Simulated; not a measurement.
# Run report: LiSi32C32 (charge +1), geometry relaxation (part 1 of 2)

LiSi32C32 (defect cell, 65 atoms in the cell, total charge +1), computed with DFT, PBEsol, PAW, plane waves.

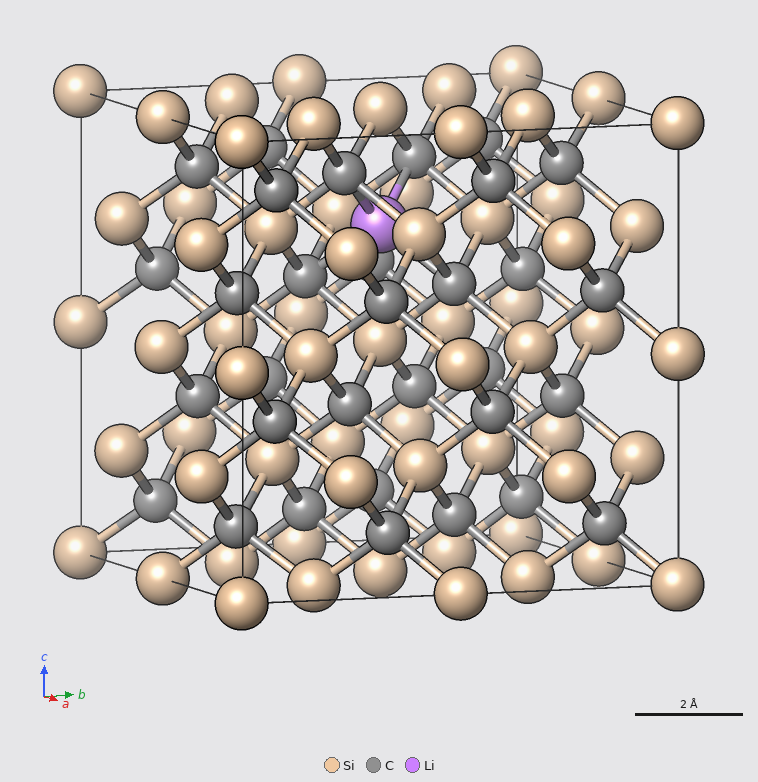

*The starting structure (ball-and-stick view of the cell of the calculation, seen slightly off an axis). An atom can appear more than once, as a periodic image.*

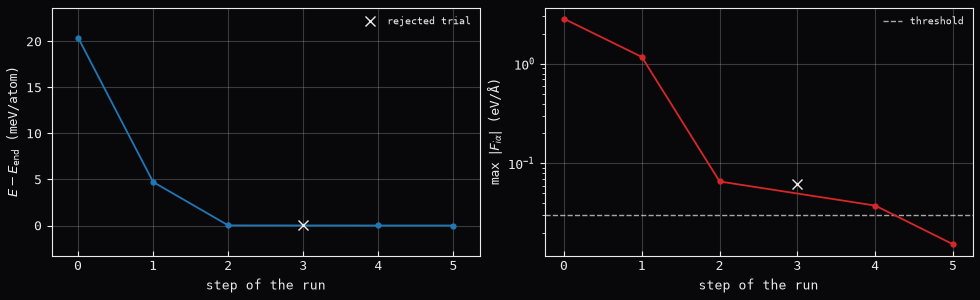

*Progress of the relaxation, step by step (the first geometry is step 0 here and step 1 in the log).*

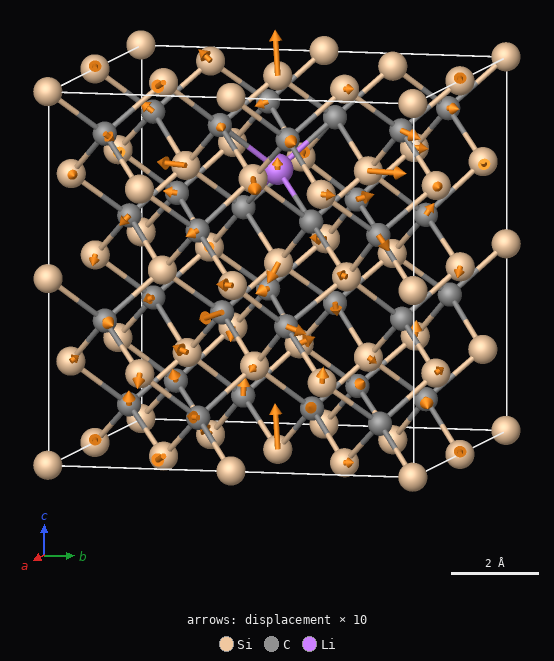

*The starting structure with the displacements as orange arrows, magnified 10 times (ball-and-stick view of the cell of the calculation, seen slightly off an axis).*

After 5 geometry steps the energy has fallen by 20.4 meV per atom. Largest force component: 2.8 eV/Å at the start, 0.015 eV/Å at the end. The line search rejected the trial step at point 3 (counted from 0) and went back. Si7 moves most: 0.11 Å. By element the largest moves are Si 0.11 Å, C 0.09 Å, Li 0.03 Å. The cell stays as it was. Among the contacts that change: Si5–C43 1.953 → 1.879 Å, Si32–C52 1.861 → 1.936 Å, Si30–C62 1.866 → 1.939 Å, Si23–C61 1.815 → 1.884 Å. Among the angles that change: C52–Si7–C62 110.9° → 105.6°, C40–Si32–C52 110.1° → 105.6°, C37–Si13–C62 104.9° → 109.3°. (Atoms are counted from 1 in the order of the input.)

The input that produced these results follows, with the program's output.

The input
```yaml
crystal:
  lattice:
    - [8.713706, 0.000000, 0.000000]
    - [0.000000, 8.713706, 0.000000]
    - [0.000000, 0.000000, 8.713706]
  atoms:
    - { symbol: Si, position: [0.999757, 0.997625, 0.000659] }
    - { symbol: Si, position: [0.000116, 0.998357, 0.500285] }
    - { symbol: Si, position: [0.001142, 0.499877, 0.001582] }
    - { symbol: Si, position: [0.001258, 0.504057, 0.498145] }
    - { symbol: Si, position: [0.504171, 0.000288, 0.999713] }
    - { symbol: Si, position: [0.498103, 0.999549, 0.501039] }
    - { symbol: Si, position: [0.501353, 0.500450, 0.996879] }
    - { symbol: Si, position: [0.497041, 0.501464, 0.495668] }
    - { symbol: Si, position: [0.251007, 0.252560, 0.997079] }
    - { symbol: Si, position: [0.252192, 0.249466, 0.499192] }
    - { symbol: Si, position: [0.250395, 0.751553, 0.999061] }
    - { symbol: Si, position: [0.247944, 0.749471, 0.497590] }
    - { symbol: Si, position: [0.757089, 0.252846, 0.002686] }
    - { symbol: Si, position: [0.751647, 0.248077, 0.499943] }
    - { symbol: Si, position: [0.749760, 0.746940, 0.999877] }
    - { symbol: Si, position: [0.751522, 0.752868, 0.498079] }
    - { symbol: Si, position: [0.251940, 0.998641, 0.248994] }
    - { symbol: Si, position: [0.252336, 0.999483, 0.751782] }
    - { symbol: Si, position: [0.251717, 0.495556, 0.248014] }
    - { symbol: Si, position: [0.247290, 0.499630, 0.747711] }
    - { symbol: Si, position: [0.751998, 0.997454, 0.248203] }
    - { symbol: Si, position: [0.748847, 0.997846, 0.749972] }
    - { symbol: Si, position: [0.749667, 0.500167, 0.251201] }
    - { symbol: Si, position: [0.750944, 0.496529, 0.752598] }
    - { symbol: Si, position: [0.997515, 0.248974, 0.253348] }
    - { symbol: Si, position: [0.001512, 0.249089, 0.747957] }
    - { symbol: Si, position: [0.999056, 0.749025, 0.245125] }
    - { symbol: Si, position: [0.000374, 0.746855, 0.749849] }
    - { symbol: Si, position: [0.501978, 0.252499, 0.248195] }
    - { symbol: Si, position: [0.503282, 0.248868, 0.749217] }
    - { symbol: Si, position: [0.500514, 0.748451, 0.251355] }
    - { symbol: Si, position: [0.497533, 0.747626, 0.749783] }
    - { symbol: C, position: [0.122760, 0.124746, 0.121391] }
    - { symbol: C, position: [0.123876, 0.127996, 0.624148] }
    - { symbol: C, position: [0.122542, 0.621942, 0.123035] }
    - { symbol: C, position: [0.126571, 0.621316, 0.622645] }
    - { symbol: C, position: [0.623012, 0.124041, 0.120694] }
    - { symbol: C, position: [0.625794, 0.125502, 0.626664] }
    - { symbol: C, position: [0.622639, 0.625416, 0.125559] }
    - { symbol: C, position: [0.625729, 0.623692, 0.625980] }
    - { symbol: C, position: [0.374109, 0.373142, 0.120857] }
    - { symbol: C, position: [0.376141, 0.374507, 0.625461] }
    - { symbol: C, position: [0.370718, 0.872722, 0.126798] }
    - { symbol: C, position: [0.375091, 0.874114, 0.620613] }
    - { symbol: C, position: [0.877787, 0.378298, 0.124795] }
    - { symbol: C, position: [0.874527, 0.376178, 0.625277] }
    - { symbol: C, position: [0.876017, 0.876085, 0.124518] }
    - { symbol: C, position: [0.875734, 0.871396, 0.629400] }
    - { symbol: C, position: [0.376308, 0.127529, 0.375910] }
    - { symbol: C, position: [0.373949, 0.126586, 0.872982] }
    - { symbol: C, position: [0.375760, 0.625234, 0.376911] }
    - { symbol: C, position: [0.374637, 0.624815, 0.874063] }
    - { symbol: C, position: [0.871775, 0.121229, 0.375682] }
    - { symbol: C, position: [0.877725, 0.122552, 0.877024] }
    - { symbol: C, position: [0.876390, 0.619185, 0.377000] }
    - { symbol: C, position: [0.872999, 0.622417, 0.876731] }
    - { symbol: C, position: [0.121411, 0.377022, 0.375787] }
    - { symbol: C, position: [0.122210, 0.376851, 0.877069] }
    - { symbol: C, position: [0.124587, 0.875808, 0.375963] }
    - { symbol: C, position: [0.123639, 0.870991, 0.874823] }
    - { symbol: C, position: [0.632778, 0.381510, 0.376279] }
    - { symbol: C, position: [0.623117, 0.372924, 0.876097] }
    - { symbol: C, position: [0.624392, 0.872600, 0.373685] }
    - { symbol: C, position: [0.624927, 0.870489, 0.877941] }
    - { symbol: Li, position: [0.499719, 0.499578, 0.746626] }
  symmetry: { detect: false }
kpoints:
  mp_grid: { grid: [1, 1, 1], shift: [0.25, 0.25, 0.25] }
hamiltonian:
  xc: pbesol
total_charge: 1
scf:
  occupations: { method: fermi_dirac, width: 0.01 }
relax:
  f_tol: 0.03
  max_steps: 80
  escape_saddle: false
  adjacent_minimum: "off"
output:
  forces: true
  eigenvalues: true
  populations: true
  charged_corrections: { epsilon: 9.7 }
```

Run as:
```bash
dft run in.yaml --threads 4 --pin off --max-ram 61750MiB --runs-dir r --events-out ev --progress --plain --backend cuda --devices 0, --max-vram 37GiB
```

What the program printed
```
Pseudopotentials: kind: paw
Functional definition: PBEsol
  exchange = pbesol_x
  correlation = pbesol_c
Crystal: 65 atoms, lattice volume = 661.620 Å³
Basis set: ecut = 420 eV, 13037 PW (Γ), exchange–correlation on 120×120×120 points (8 copies of the dense FFT grid, shifted against one another)
Bands: 194, of which v1, the nominal top of the filled ones, is band 129 counted from 1 (128 counted from 0)
Symmetry: 1 space group operations
k-points: 1
Non-local potential: Si, projectors of the file, l = 0: 2, l = 1: 2, l = 2: 2
Non-local potential: C, projectors of the file, l = 0: 2, l = 1: 2, l = 2: 1
Non-local potential: Li, projectors of the file, l = 0: 3, l = 1: 2, l = 2: 1
PAW form: soft (Blöchl's): semilocal exchange-correlation on the pseudo side does not see the compensation charge
PAW frozen core: Si, regenerated for the run's functional, and the local potential with it (the file was generated under x = pbe(κ = 0.804, μ = 0.2195149727645171), c = pbe(β = 0.06672455060314922))
PAW frozen core: C, regenerated for the run's functional, and the local potential with it (the file was generated under x = pbe(κ = 0.804, μ = 0.2195149727645171), c = pbe(β = 0.06672455060314922))
PAW one-centre angular grid: Si, 110 points (default); XC on 64 Gauss nodes
PAW one-centre angular grid: C, 110 points (default); XC on 64 Gauss nodes
PAW one-centre angular grid: Li, 110 points (default); XC on 64 Gauss nodes
Initial density: superposition of atomic densities (neutral atoms scaled as one to the charged cell's electrons: chi_scale 0, normalization atom), corrected by the library's trained network
Initial wavefunctions: pseudopotential atomic-orbital guess
Functional: x = pbesol(κ = 0.804, μ = 0.12345679012345678), c = pbesol(β = 0.046)
SCF iter   1: F=—  HF=-28009.957531 eV  |F-HF|=—  |Δ(HF+E_count)|=         —  Δρ=6.72e-3  dr2=3.51e-1  ethr=1.77e-3  ⟨swp⟩=6.0  Hψ=885  notcnv=0  defer=30
preconditioner: auto → Resta (q_TF=auto, 2.332 Å⁻¹)  ε∞=4.8  [insulator: Δε(μ)=2.150 eV  Ē_g=11.862 eV  σ=0.010 eV  W_gap=1.00  n_scr=146 (ndim 8)  ℏωp=23.1 eV  f_vac=0.000  D(μ)=0.00/eV (n_scr^D=0)  ε∞_Penn≈4.8]
SCF iter   2: F=—  HF=-28009.869789 eV  |F-HF|=—  |Δ(HF+E_count)|=   8.77e-2  Δρ=2.50e-3  dr2=3.98e-2  ethr=1.36e-4  ⟨swp⟩=3.0  Hψ=350  notcnv=0  defer=59
SCF iter   3: F=—  HF=-28009.861479 eV  |F-HF|=—  |Δ(HF+E_count)|=   8.31e-3  Δρ=7.98e-4  dr2=3.28e-3  ethr=1.54e-5  ⟨swp⟩=3.0  Hψ=270  notcnv=0  defer=59
SCF iter   4: F=—  HF=-28009.861239 eV  |F-HF|=—  |Δ(HF+E_count)|=   2.39e-4  Δρ=9.14e-5  dr2=4.69e-5  ethr=1.27e-6  ⟨swp⟩=2.0  Hψ=264  notcnv=0  defer=59
iter 5 did not close the SCF: its close was put off for the readings that it lacked (scf_convergence_deferred on its scf_iter line)
SCF iter   5: F=-28009.861249 eV  HF=-28009.861253 eV  |F-HF|=3.49e-6  |Δ(HF+E_count)|=   1.31e-5  Δρ=3.46e-5  dr2=8.30e-6  ethr=1.82e-8  ⟨swp⟩=2.0  Hψ=259  notcnv=0  defer=59
SCF iter   6: F=-28009.861252 eV  HF=-28009.861253 eV  |F-HF|=9.86e-8  |Δ(HF+E_count)|=   4.06e-8  Δρ=7.46e-6  dr2=3.96e-7  ethr=3.22e-9  ⟨swp⟩=10.0  Hψ=968  notcnv=0
SCF 1 converged in 6 iterations: F = -28009.861252 eV  dr2 = 3.96e-7
  greatest PAW one-centre occupation: 1.001 electrons in one spin orbital (limit 2), on the Li atom at site 64 (counted from 0), in its partial waves of l = 0
relax step   1: F+E_penalty+E_count = -28009.86125243 eV  Δ(F+E_penalty+E_count) = +0.000e0 eV  max|allowed force component| = 2.843e0 eV/Å  Δτ_max = 0.0000 Å  (6 SCF iters, dr2 threshold 2.25e-5 eV, accepted)
Initial density: handed on by an earlier stage of this run
Initial wavefunctions: those handed on with the density
iter 1 solved again at ethr=1.06e-4 eV; its pass at ethr=3.10e-3 eV (dr2=2.73e-1 eV) is discarded
SCF iter   1: F=—  HF=-28010.969490 eV  |F-HF|=—  |Δ(HF+E_count)|=         —  Δρ=6.08e-3  dr2=2.77e-1  ethr=1.06e-4  ⟨swp⟩=2.0  Hψ=634  notcnv=0  defer=59
preconditioner: auto → Resta (q_TF=auto, 2.332 Å⁻¹)  ε∞=4.8  [insulator: Δε(μ)=2.302 eV  Ē_g=11.925 eV  σ=0.010 eV  W_gap=1.00  n_scr=146 (ndim 8)  ℏωp=23.1 eV  f_vac=0.000  D(μ)=0.00/eV (n_scr^D=0)  ε∞_Penn≈4.8]
SCF iter   2: F=—  HF=-28010.897788 eV  |F-HF|=—  |Δ(HF+E_count)|=   7.17e-2  Δρ=2.85e-3  dr2=5.26e-2  ethr=1.06e-4  ⟨swp⟩=3.0  Hψ=246  notcnv=0  defer=59
SCF iter   3: F=—  HF=-28010.881482 eV  |F-HF|=—  |Δ(HF+E_count)|=   1.63e-2  Δρ=5.74e-4  dr2=1.65e-3  ethr=2.04e-5  ⟨swp⟩=3.0  Hψ=238  notcnv=0  defer=59
SCF iter   4: F=—  HF=-28010.881216 eV  |F-HF|=—  |Δ(HF+E_count)|=   2.66e-4  Δρ=1.38e-4  dr2=1.34e-4  ethr=6.40e-7  ⟨swp⟩=2.0  Hψ=259  notcnv=0  defer=59
SCF iter   5: F=-28010.881203 eV  HF=-28010.881204 eV  |F-HF|=7.65e-7  |Δ(HF+E_count)|=   1.24e-5  Δρ=2.70e-5  dr2=4.35e-6  ethr=3.88e-8  ⟨swp⟩=12.0  Hψ=1099  notcnv=0
SCF 2 converged in 5 iterations: F = -28010.881203 eV  dr2 = 4.35e-6
relax step   2: F+E_penalty+E_count = -28010.88120299 eV  Δ(F+E_penalty+E_count) = -1.020e0 eV  max|allowed force component| = 1.175e0 eV/Å  Δτ_max = 0.0725 Å  (5 SCF iters, dr2 threshold 1.00e-4 eV, accepted)
SCF iter   1: F=—  HF=-28011.256145 eV  |F-HF|=—  |Δ(HF+E_count)|=         —  Δρ=4.90e-3  dr2=2.03e-1  ethr=4.10e-4  ⟨swp⟩=3.0  Hψ=365  notcnv=0  defer=59
preconditioner: auto → Resta (q_TF=auto, 2.332 Å⁻¹)  ε∞=4.8  [insulator: Δε(μ)=2.346 eV  Ē_g=11.914 eV  σ=0.010 eV  W_gap=1.00  n_scr=146 (ndim 8)  ℏωp=23.1 eV  f_vac=0.000  D(μ)=0.00/eV (n_scr^D=0)  ε∞_Penn≈4.8]
SCF iter   2: F=—  HF=-28011.199947 eV  |F-HF|=—  |Δ(HF+E_count)|=   5.62e-2  Δρ=2.17e-3  dr2=3.35e-2  ethr=7.85e-5  ⟨swp⟩=3.0  Hψ=304  notcnv=0  defer=59
SCF iter   3: F=—  HF=-28011.187801 eV  |F-HF|=—  |Δ(HF+E_count)|=   1.21e-2  Δρ=3.69e-4  dr2=6.78e-4  ethr=1.30e-5  ⟨swp⟩=2.0  Hψ=237  notcnv=0  defer=59
relax step   3: F+E_penalty+E_count = -28011.18767604 eV  Δ(F+E_penalty+E_count) = -3.065e-1 eV  max|allowed force component| = 6.589e-2 eV/Å  Δτ_max = 0.0438 Å  (5 SCF iters, dr2 threshold 8.63e-5 eV, accepted)
SCF iter   1: F=—  HF=-28011.187970 eV  |F-HF|=—  |Δ(HF+E_count)|=         —  Δρ=5.31e-4  dr2=1.97e-3  ethr=1.19e-5  ⟨swp⟩=3.0  Hψ=352  notcnv=0  defer=59
preconditioner: auto → Resta (q_TF=auto, 2.332 Å⁻¹)  ε∞=4.8  [insulator: Δε(μ)=2.351 eV  Ē_g=11.906 eV  σ=0.010 eV  W_gap=1.00  n_scr=146 (ndim 8)  ℏωp=23.1 eV  f_vac=0.000  D(μ)=0.00/eV (n_scr^D=0)  ε∞_Penn≈4.8]
SCF iter   2: F=—  HF=-28011.187386 eV  |F-HF|=—  |Δ(HF+E_count)|=   5.84e-4  Δρ=2.60e-4  dr2=4.60e-4  ethr=7.64e-7  ⟨swp⟩=1.0  Hψ=224  notcnv=0  defer=59
SCF iter   3: F=—  HF=-28011.186215 eV  |F-HF|=—  |Δ(HF+E_count)|=   1.17e-3  Δρ=3.11e-5  dr2=4.81e-6  ethr=1.78e-7  ⟨swp⟩=2.0  Hψ=253  notcnv=0  defer=59
SCF iter   4: F=—  HF=-28011.186489 eV  |F-HF|=—  |Δ(HF+E_count)|=   2.74e-4  Δρ=9.92e-6  dr2=6.21e-7  ethr=1.86e-9  ⟨swp⟩=2.0  Hψ=263  notcnv=0  defer=59
SCF iter   5: F=-28011.186489 eV  HF=-28011.186489 eV  |F-HF|=1.41e-9  |Δ(HF+E_count)|=   5.42e-8  Δρ=1.73e-6  dr2=1.75e-8  ethr=3.88e-11  ⟨swp⟩=10.0  Hψ=943  notcnv=0
SCF 4 converged in 5 iterations: F = -28011.186489 eV  dr2 = 1.75e-8
relax step   4: F+E_penalty+E_count = -28011.18648915 eV  Δ(F+E_penalty+E_count) = +1.187e-3 eV  max|allowed force component| = 6.206e-2 eV/Å  Δτ_max = 0.0056 Å  (5 SCF iters, rejected (line search))
SCF iter   1: F=—  HF=-28011.189757 eV  |F-HF|=—  |Δ(HF+E_count)|=         —  Δρ=4.56e-4  dr2=1.45e-3  ethr=5.55e-6  ⟨swp⟩=3.0  Hψ=483  notcnv=0  defer=59
preconditioner: auto → Resta (q_TF=auto, 2.332 Å⁻¹)  ε∞=4.8  [insulator: Δε(μ)=2.348 eV  Ē_g=11.906 eV  σ=0.010 eV  W_gap=1.00  n_scr=146 (ndim 8)  ℏωp=23.1 eV  f_vac=0.000  D(μ)=0.00/eV (n_scr^D=0)  ε∞_Penn≈4.8]
SCF iter   2: F=—  HF=-28011.189331 eV  |F-HF|=—  |Δ(HF+E_count)|=   4.25e-4  Δρ=2.18e-4  dr2=3.17e-4  ethr=5.63e-7  ⟨swp⟩=1.0  Hψ=224  notcnv=0  defer=59
SCF iter   3: F=—  HF=-28011.188201 eV  |F-HF|=—  |Δ(HF+E_count)|=   1.13e-3  Δρ=3.43e-5  dr2=6.97e-6  ethr=1.23e-7  ⟨swp⟩=2.0  Hψ=252  notcnv=0  defer=59
SCF iter   4: F=—  HF=-28011.188497 eV  |F-HF|=—  |Δ(HF+E_count)|=   2.97e-4  Δρ=1.02e-5  dr2=5.02e-7  ethr=2.70e-9  ⟨swp⟩=2.0  Hψ=261  notcnv=0  defer=59
SCF iter   5: F=-28011.188497 eV  HF=-28011.188497 eV  |F-HF|=1.11e-8  |Δ(HF+E_count)|=  2.07e-10  Δρ=2.02e-6  dr2=2.78e-8  ethr=3.88e-11  ⟨swp⟩=10.0  Hψ=947  notcnv=0
SCF 5 converged in 5 iterations: F = -28011.188497 eV  dr2 = 2.78e-8
relax step   5: F+E_penalty+E_count = -28011.18849737 eV  Δ(F+E_penalty+E_count) = -8.213e-4 eV  max|allowed force component| = 3.773e-2 eV/Å  Δτ_max = 0.0027 Å  (5 SCF iters, accepted)
```

Timing: the PBEsol relaxation behind this (65 atoms in its input) took 10 s of wall time on one NVIDIA H100 GPU, with 4 threads of AMD EPYC 7R13. The host was shared, so the time is rough. The program was a development build.
